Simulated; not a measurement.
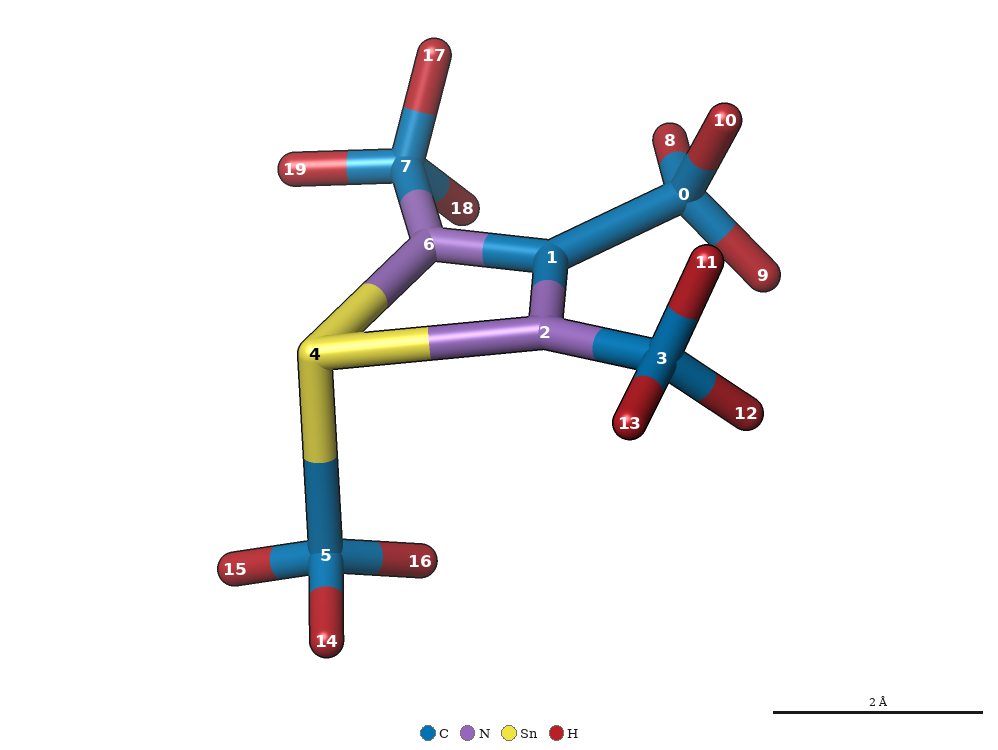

The structure as it stands in the input. Atoms are numbered from 0, in the order of the input.

Input file:

```yaml
crystal:
  periodic: [false, false, false]
  atoms:
    - {symbol: C, position_ang: [1.960284, -0.251589, -0.446842]}
    - {symbol: C, position_ang: [0.520420, -0.375381, -0.068930]}
    - {symbol: N, position_ang: [-0.436573, -0.569849, -0.958874]}
    - {symbol: C, position_ang: [-0.189664, -0.718149, -2.361956]}
    - {symbol: Sn, position_ang: [-2.027844, -0.794366, 0.573312]}
    - {symbol: C, position_ang: [-2.595476, 1.324861, 0.458589]}
    - {symbol: N, position_ang: [0.060364, -0.318562, 1.166855]}
    - {symbol: C, position_ang: [0.877641, -0.139104, 2.330767]}
    - {symbol: H, position_ang: [2.590855, -0.049061, 0.416493]}
    - {symbol: H, position_ang: [2.090685, 0.553655, -1.173654]}
    - {symbol: H, position_ang: [2.303803, -1.174049, -0.922661]}
    - {symbol: H, position_ang: [0.442300, -1.585229, -2.597335]}
    - {symbol: H, position_ang: [0.286579, 0.168571, -2.800238]}
    - {symbol: H, position_ang: [-1.139124, -0.861490, -2.879744]}
    - {symbol: H, position_ang: [-3.388972, 1.463861, -0.281098]}
    - {symbol: H, position_ang: [-2.979793, 1.664885, 1.424460]}
    - {symbol: H, position_ang: [-1.735057, 1.935427, 0.180218]}
    - {symbol: H, position_ang: [1.630320, -0.928304, 2.453860]}
    - {symbol: H, position_ang: [1.396581, 0.827634, 2.336354]}
    - {symbol: H, position_ang: [0.241073, -0.164260, 3.216624]}
basis:
  gaussian: {orbitals: def2-SVP}
hamiltonian: {xc: {name: PBE}}
md: {timestep: 1 fs, n_steps: 50, ensemble: nve, temperature: 500, initial_velocities: maxwell_boltzmann, seed: 454}
```

It was started with:

```sh
dft run in.yaml --threads 5 --pin off --events-out ev --progress --plain --max-ram 66560MiB --backend cuda --devices 0, --max-vram 37GiB
```

Result (its end):

```
mean field -14174.94176039 eV, -520.9195015739 hartree, gradient 2.9e-5 eV, S^2 0.000000; 1 other end points of the search recorded, 0 dependent functions left out
the calculation of the forces begins
reference -14174.94180403 eV, -520.9195031776 hartree; 39, 39 occupied and 145, 145 virtual orbitals, 2121 factors
md step    50: t =    50.00 fs  T =   265.9 K  F+E_penalty+E_count = -14174.94176039 eV  E_kin = 0.618754 eV  conserved = -14174.32300614 eV  (36 SCF iters)
Total energy: -14174.94180403 eV, -520.9195031776 hartree
Atom 0 at     2.006251    -0.028954    -0.454538 Å, force     1.754566     0.609078    -1.271147 eV/Å
Atom 1 at     0.637664    -0.378120    -0.100450 Å, force    -2.072396     0.273598     1.547056 eV/Å
Atom 2 at    -0.320327    -0.681019    -0.962005 Å, force    -1.131524    -0.327574     0.187717 eV/Å
Atom 3 at    -0.134211    -0.795639    -2.332956 Å, force    -0.208983    -1.296678    -2.616943 eV/Å
Atom 4 at    -2.096639    -0.819332     0.566035 Å, force     1.088406     0.826361    -0.030931 eV/Å
Atom 5 at    -2.387374     1.468201     0.572220 Å, force    -0.660605     0.380806    -0.469927 eV/Å
Atom 6 at     0.106213    -0.275081     1.127952 Å, force    -0.354914    -0.480671     0.657538 eV/Å
Atom 7 at     0.851163    -0.182562     2.344557 Å, force     1.613676     0.674104    -0.116960 eV/Å
Atom 8 at     2.448653     0.743676     0.222080 Å, force    -0.131923    -0.437781     0.018026 eV/Å
Atom 9 at     1.981376     0.467012    -1.481348 Å, force     0.211732    -0.551970     0.702681 eV/Å
Atom 10 at     2.704418    -0.918930    -0.517016 Å, force    -0.389354     0.547970     0.052637 eV/Å
Atom 11 at     0.525211    -1.722025    -2.625318 Å, force    -0.418211     1.369429     0.140371 eV/Å
Atom 12 at     0.229711     0.162278    -2.800264 Å, force     0.318100    -0.415892    -0.123078 eV/Å
Atom 13 at    -1.103229    -1.019250    -2.921226 Å, force     0.756343     0.282938     0.923664 eV/Å
Atom 14 at    -3.421363     1.802631     0.950432 Å, force     1.123048    -0.348003    -0.220981 eV/Å
Atom 15 at    -1.543547     1.974637     1.136147 Å, force    -0.698484    -0.380731    -0.370950 eV/Å
Atom 16 at    -2.339834     1.785171    -0.522782 Å, force     0.059297    -0.141496     0.833665 eV/Å
Atom 17 at     1.699533    -0.946320     2.305939 Å, force    -0.618661     0.290200     0.646892 eV/Å
Atom 18 at     1.439398     0.829036     2.403336 Å, force    -0.861481    -0.979020     0.298498 eV/Å
Atom 19 at     0.198587    -0.312546     3.267821 Å, force     0.621367     0.105331    -0.787830 eV/Å
Dipole moment:     0.427523    -0.020143    -0.119348 e Å
```

Self-consistency was reached.

Cost: the calculation behind this (20 atoms in its input) took 1.7 min on one NVIDIA H100 GPU, with 5 threads of AMD EPYC 7R13. The host and GPU were shared, and the program was a development build.
